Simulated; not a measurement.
**CH2O2: rigid scan of one bond length, by script**

How does the energy of CH2O2 change as one bond is stretched? The task is a rigid scan of one bond length, for CH2O2.

Computed with an electronic-structure code through its Python package. Level of theory: PBE0+D4/6-31G*.

## 1. The system

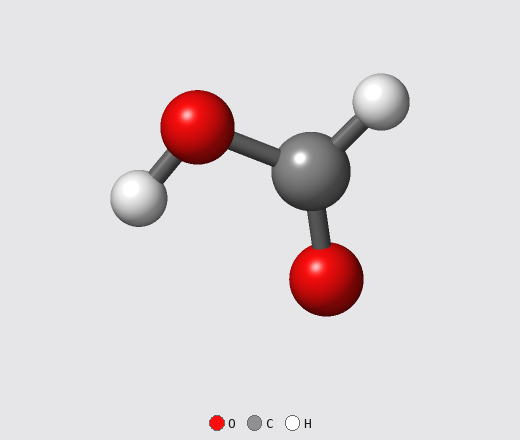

The starting structure, viewed from a chosen angle; oxygen red, carbon grey, hydrogen white.

The script holds or builds the structure itself.

## 2. The code

scan_ch2o2.py

```python
"""Stretching a bond of CH2O2, the rest held rigid."""

import logging
import sys

import dft as az
import matplotlib.pyplot as plt
import numpy as np

logging.basicConfig(stream=sys.stdout, format="[%(levelname)s] %(message)s")
logger = logging.getLogger("calc")
logger.setLevel(logging.INFO)


def main() -> None:
    geometry_ang = [
        ("O", [-0.3537, -0.4125, 1.2159]),
        ("C", [-0.2526, -0.3556, -0.0036]),
        ("O", [0.4489, 0.595, -0.6259]),
        ("H", [-0.5885, -1.0598, -0.7296]),
        ("H", [0.7958, 1.1593, 0.1017]),
    ]
    molecule = az.Crystal.molecule()
    for symbol, xyz in geometry_ang:
        molecule = molecule.atom(symbol, xyz)

    symbols = [site.symbol for site in molecule.cartesian_sites]
    start = np.array([site.position_ang for site in molecule.cartesian_sites])
    axis = (start[0] - start[1]) / np.linalg.norm(start[0] - start[1])
    moving = [0]
    lengths, energies = [1.078, 1.127, 1.176, 1.225, 1.274, 1.323, 1.372, 1.446], []
    for length in lengths:
        xyz = start.copy()
        xyz[moving] += (length - np.linalg.norm(start[0] - start[1])) * axis
        point = az.Crystal.molecule()
        for symbol, xyz in zip(symbols, xyz):
            point = point.atom(symbol, xyz.tolist())
        job = point.calculation()
        job = job.basis(gaussian="6-31G*")
        job = job.functional("pbe0", dispersion="d4")
        summary = job.run().report
        energies.append(summary["free_energy_ev"])
        logger.info(f"r = {length:6.3f} A  E = {energies[-1]:.5f} eV  <S^2> = {abs(summary['mean_field']['state']['spin_squared']):.3f}")

    # quartic fit about the minimum
    fit = np.polynomial.Polynomial.fit(lengths, np.array(energies) - min(energies), 4).convert()
    roots = [r.real for r in fit.deriv().roots() if abs(r.imag) < 1e-9 and fit.deriv(2)(r.real) > 0]
    r_e = min(roots, key=lambda r: abs(r - lengths[int(np.argmin(energies))]))
    logger.info(f"minimum of the fit at {r_e:.4f} A, force constant {fit.deriv(2)(r_e):.2f} eV/A^2")
    plt.figure(figsize=(4.5, 3))
    plt.plot(lengths, np.array(energies) - min(energies), "o-")
    plt.xlabel("bond length (A)")
    plt.ylabel("E - E(min) (eV)")
    plt.tight_layout()
    plt.savefig("scan.png", dpi=100)


if __name__ == "__main__":
    main()
```

## 3. The calls as engine input

The package turns the script's settings into the engine's input (first run):

```yaml
crystal:
  periodic: [false, false, false]
  atoms:
    - { symbol: O, position_ang: [-0.34156758291679884, -0.40567176526177895, 1.0695549690112383] }
    - { symbol: C, position_ang: [-0.2526, -0.3556, -0.0036] }
    - { symbol: O, position_ang: [0.4489, 0.595, -0.6259] }
    - { symbol: H, position_ang: [-0.5885, -1.0598, -0.7296] }
    - { symbol: H, position_ang: [0.7958, 1.1593, 0.1017] }
basis:
  gaussian:
    orbitals: "6-31G*"
hamiltonian:
  xc: pbe0
  dispersion: d4
```

## 4. Running it

The run is started by

```console
$ python scan_ch2o2.py
```

Output:

```text
[INFO] r =  1.078 A  E = -5157.00243 eV  <S^2> = 0.000
[INFO] r =  1.127 A  E = -5157.63602 eV  <S^2> = 0.000
[INFO] r =  1.176 A  E = -5157.91252 eV  <S^2> = 0.000
[INFO] r =  1.225 A  E = -5157.92786 eV  <S^2> = 0.000
[INFO] r =  1.274 A  E = -5157.75448 eV  <S^2> = 0.000
[INFO] r =  1.323 A  E = -5157.44723 eV  <S^2> = 0.000
[INFO] r =  1.372 A  E = -5157.04759 eV  <S^2> = 0.000
[INFO] r =  1.446 A  E = -5156.33623 eV  <S^2> = 0.000
[INFO] minimum of the fit at 1.2032 A, force constant 91.62 eV/A^2
```

It took 6 s on 1 thread of Arm Neoverse V1, shared host; peak memory 0.2 GiB.

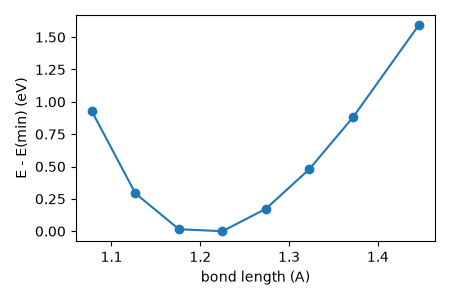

scan.png, as the script drew it.

## 5. What changed from run to run

The engine's inputs for some of the other runs:

Run 5, against run 1:

```diff
@@ -4 +4 @@
-    - { symbol: O, position_ang: [-0.34156758291679884, -0.40567176526177895, 1.0695549690112383] }
+    - { symbol: O, position_ang: [-0.35774350708348956, -0.4147757225821024, 1.2646740542860089] }
```

Run 7, against run 1:

```diff
@@ -4 +4 @@
-    - { symbol: O, position_ang: [-0.34156758291679884, -0.40567176526177895, 1.0695549690112383] }
+    - { symbol: O, position_ang: [-0.3658314691668349, -0.41932770124226415, 1.3622335969233943] }
```

Run 8, against run 1:

```diff
@@ -4 +4 @@
-    - { symbol: O, position_ang: [-0.34156758291679884, -0.40567176526177895, 1.0695549690112383] }
+    - { symbol: O, position_ang: [-0.37193870584201405, -0.4227649096183046, 1.435901006669991] }
```

Lines on the test bed's own set-up are left out of the output.

## 6. Run by run

The 8 runs, in the order started:

```csv
run,distance (Å),energy from run 4 (eV),SCF cycles,CPU time (s)
1,1.08,0.9254,14,0.59
2,1.13,0.2918,14,0.58
3,1.18,0.0153,14,0.58
4,1.23,0.0000,14,0.59
5,1.27,0.1734,16,0.64
6,1.32,0.4806,13,0.54
7,1.37,0.8803,13,0.54
8,1.45,1.5916,17,0.64
```

## 7. Summary of results

```
                        quantity     value
bond length at the fit's minimum  1.2032 Å
                   runs compared         8
                 range of energy  1.592 eV
      lowest point, distance (Å)      1.23
```

What this shows: The curve has its lowest point inside the range, at 1.23. The ends stand 0.925 and 1.59 eV above it. The distance scanned is the script's pair 1, 0. Caveats:
- The rest of the molecule is held rigid at a force-field or estimated start geometry, and the basis set is modest; single-reference methods fail as a bond breaks.
- The orbitals are restricted, so S² is zero by construction.
- Toward dissociation an unrestricted state lies under the restricted one, by 1 to 2 eV or more.
